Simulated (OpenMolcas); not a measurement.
# SOS-MP2/Ahlrichs_VTZ (Cholesky decomposition) run of CHBrF− (SMILES F[CH-]Br)

What is the energy difference between two shapes of CHBrF− at SOS-MP2/Ahlrichs_VTZ (Cholesky decomposition)? 

The calculation is run with OpenMolcas 26.06.

4 further runs of the same task are left out: 4 set aside as unsound or not needed.

**1. Starting point**

CHBrF− has 4 atoms, charge -1, and is taken as a singlet. SMILES: `F[CH-]Br`. The coordinates come from a GFN2-xTB relaxation.

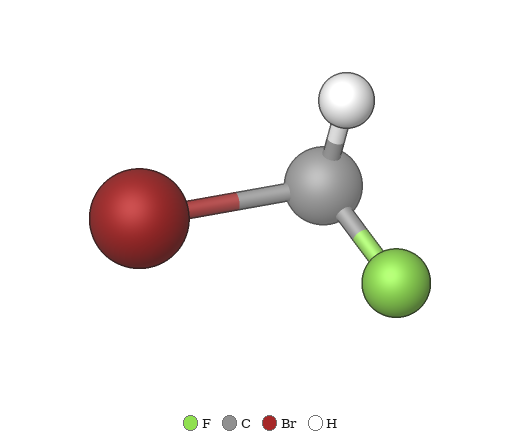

Viewed from a chosen angle; fluorine green, carbon grey, bromine red, hydrogen white.

**2. A single-point energy at SOS-MP2/Ahlrichs_VTZ (Cholesky decomposition)**

run.input reads:

```
&GATEWAY
 Coord
 4
 bohr
 F     -0.55786605    -1.90403135     1.62969981
 C      0.62763474    -0.66146084    -0.45746490
 Br    -2.03549960     1.90127235    -1.70188735
 H      1.96571201     0.66420094     0.52965244
 Basis = Ahlrichs_VTZ
 Group = NoSym

&SEWARD
 Low

&SCF
 Charge = -1
 PrOrbitals = 1 2

&MBPT2
 SOSMP2
 Frozen = 11
```

Command:

```bash
$ export MOLCAS_MEM=1860
$ pymolcas run.input > run.log
```

Output:

```text
--- Start Module: gateway ---
[...]
--- Stop Module: gateway /rc=_RC_ALL_IS_WELL_ ---
[...]
      Basis functions           69
[...]
--- Start Module: scf ---
[...]
       Convergence after  15 Iterations
[...]
::    Total SCF energy                              -2710.1728049503
[...]
      Total spin, S                                     0.0000000000
[...]
      Total electronic charge=   52.000000
      Total            charge=   -1.000000
[...]
      Dipole Moment (debye):
      Origin of the operator (angstrom)=   -0.7715    0.5086   -0.5167
                   X= -1.3799E+00               Y=  3.2999E+00               Z= -3.0346E-01           Total=  3.5896E+00
      Center of Charge (angstrom)
[...]
--- Stop Module: scf /rc=_RC_ALL_IS_WELL_ ---
[...]
--- Start Module: mbpt2 ---
[...]
WARNING!
Default frozen orbitals as non valence orbitals is overwritten by user input.
Default values:  16
[...]
::    Total MBPT2 energy                            -2710.5496084103
[...]
--- Stop Module: mbpt2 /rc=_RC_ALL_IS_WELL_ ---
[...]
```

Run time: 2.6 s. Hardware: 1 thread of Arm Neoverse V2, shared host.

**3. The distorted shape at the same level**

run.input reads:

```
>>> EXPORT MOLCAS_PRINT=2

&gateway
 coord
 4
 bohr
 F     -0.56923842    -1.87323448     1.58483393
 C      0.69459718    -0.51640924    -0.56273209
 Br    -2.07364561     1.82247833    -1.76776509
 H      2.00940248     0.68998625     0.47263940
 basis = Ahlrichs_VTZ
 group = NoSym

&seward
 low

&scf
 charge = -1
 prorbitals = 1 2

&mbpt2
 sosmp2
 frozen = 11
```

Command:

```bash
$ export MOLCAS_MEM=1860
$ pymolcas run.input > run.log
```

Output:

```text
--- Start Module: gateway ---
[...]
--- Stop Module: gateway /rc=_RC_ALL_IS_WELL_ ---
[...]
      Basis functions           69
[...]
--- Start Module: scf ---
[...]
       Convergence after  15 Iterations
[...]
::    Total SCF energy                              -2710.1704033957
[...]
      Total spin, S                                     0.0000000000
[...]
      Total electronic charge=   52.000000
      Total            charge=   -1.000000
[...]
      Dipole Moment (debye):
      Origin of the operator (angstrom)=   -0.7829    0.4901   -0.5518
                   X= -1.5504E+00               Y=  3.7064E+00               Z= -6.8785E-01           Total=  4.0760E+00
      Center of Charge (angstrom)
[...]
--- Stop Module: scf /rc=_RC_ALL_IS_WELL_ ---
[...]
--- Start Module: mbpt2 ---
[...]
WARNING!
Default frozen orbitals as non valence orbitals is overwritten by user input.
Default values:  16
[...]
::    Total MBPT2 energy                            -2710.5500396383
[...]
--- Stop Module: mbpt2 /rc=_RC_ALL_IS_WELL_ ---
[...]
```

Run time: 2.6 s. Hardware: 1 thread of Arm Neoverse V2, shared host.

**4. Results**

At SOS-MP2/Ahlrichs_VTZ (Cholesky decomposition), 11 core orbitals frozen:

```
                                                              quantity           value
                                             first shape: total energy  -2710.54961 Eh
                      first shape: HOMO energy (Hartree–Fock orbitals)        -2.75 eV
                      first shape: LUMO energy (Hartree–Fock orbitals)         9.16 eV
    first shape: HOMO–LUMO gap (to an unbound level, set by the basis)        11.91 eV
             first shape: correlation energy (11 core orbitals frozen)      -376.8 mEh
                                         distorted shape: total energy  -2710.55004 Eh
                  distorted shape: HOMO energy (Hartree–Fock orbitals)        -2.73 eV
                  distorted shape: LUMO energy (Hartree–Fock orbitals)         9.16 eV
distorted shape: HOMO–LUMO gap (to an unbound level, set by the basis)        11.90 eV
         distorted shape: correlation energy (11 core orbitals frozen)      -379.6 mEh
                                energy change with the atoms displaced       -0.012 eV
```

With the atoms displaced the energy falls by 0.01 eV (1.1 kJ/mol). The first shape isn't relaxed at this level, so the change isn't measured from a minimum. Mulliken charges (distorted shape) of the mean-field density run from -0.49 on F1 to +0.06 on H4.
